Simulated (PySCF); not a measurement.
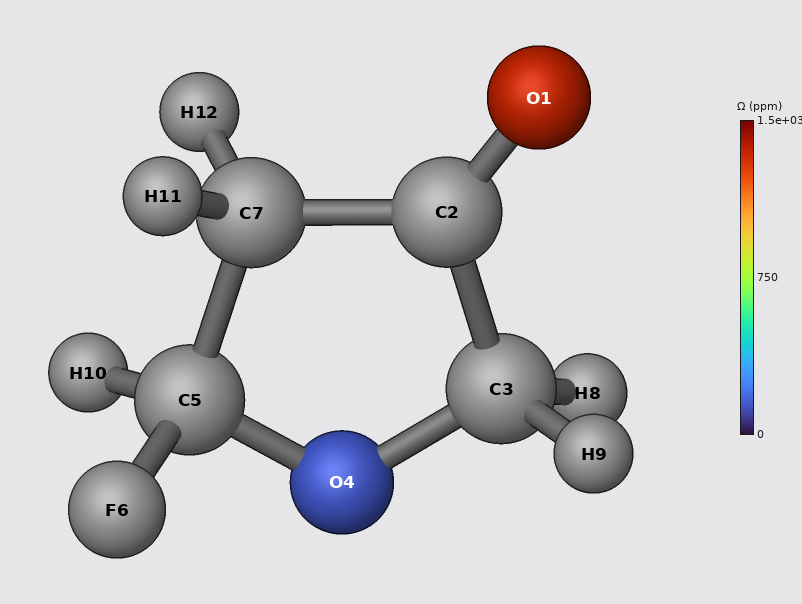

The O atoms are coloured by the span of their shielding tensor. Geometry: a frame of a GFN2-xTB molecular-dynamics simulation, not a minimum. Method: GIAO PBE0/pcSseg-1 NMR shielding, non-relativistic, gas phase (PySCF 2.14.0). Principal shieldings σ11 ≤ σ22 ≤ σ33, span Ω = σ33 − σ11, skew κ = 3(σiso − σ22)/Ω.

Which O atom has the most anisotropic shielding?

O1, with a span of 1352 ppm.

Give the shielding tensors of the O atoms.

| atom | σ11 | σ22 | σ33 | σiso | Ω | κ |
| --- | --- | --- | --- | --- | --- | --- |
| O1 | −931.4 | −389.8 | 420.2 | −300.3 | 1351.6 | 0.20 |
| O4 | 163.3 | 229.8 | 319.0 | 237.4 | 155.7 | 0.15 |

Shieldings and span in ppm.

Timing: the PBE0/pcSseg-1 NMR shielding run behind this (12 atoms in its input) took 17 s on one thread (processor not recorded).
